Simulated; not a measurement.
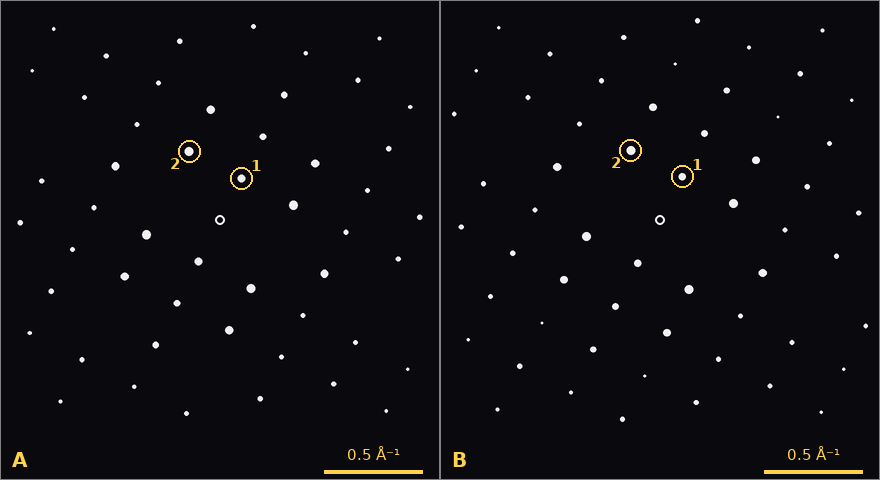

Kinematic electron diffraction patterns (120 kV, B = 0.5 Å², same scale) along [010] of the run's own cell, for the start and the end of one relaxation of LiP2 with the program, DFT PBE, scalar-relativistic, plane waves, PAW. k mesh 12×6×10. The start is a generated model structure, and the relaxation ends in the nearest stationary point of its symmetry, not necessarily the ground state. Spot 1 is 0 0 -1 and spot 2 is -1 0 -1 in both.

Start structure:

```
CELL_PARAMETERS angstrom
3.36754 0.00000 0.00000
0.00000 7.79576 0.00000
0.00000 0.00000 4.01292
ATOMIC_POSITIONS crystal
Li 0.50000 0.50000 0.84043
Li 0.00000 0.00000 0.15957
P 0.00000 0.76797 0.67313
P 0.00000 0.23203 0.67313
P 0.50000 0.73203 0.32687
P 0.50000 0.26797 0.32687
```

Question: Which pattern belongs to the start structure, and which to the relaxed one?

Answer: B is the start: its cell gives d(1) = 4.013 Å, d(2) = 2.580 Å and an angle of 50.0°. A is the relaxed structure, with d(1) = 4.157 Å (+3.6 %), d(2) = 2.592 Å (+0.5 %) and 51.4°.

Question: Summarise the relaxation behind the change.

Answer: The volume changed by +0.0 % to 17.57 Å³ an atom; with the mean shift removed, the atoms moved by up to 0.09 Å relative to the cell; the space group stayed Pmmn (No. 59); the free energy fell by 4.2 meV an atom. Relaxed cell: a = 3.315 Å, b = 7.647 Å, c = 4.157 Å, α = 90.00°, β = 90.00°, γ = 90.00°.

Cost: the PBE cell relaxation behind this (6 atoms in its input) took 4.4 min on one thread of Arm Neoverse V1, with a peak memory of 0.55 GiB. The command was `dft run input.yaml --threads 1 --pin off --max-ram 2560MiB --backend cpu --events-out ev --progress --plain --runs-dir out`. The host was shared, and the program was a development build.
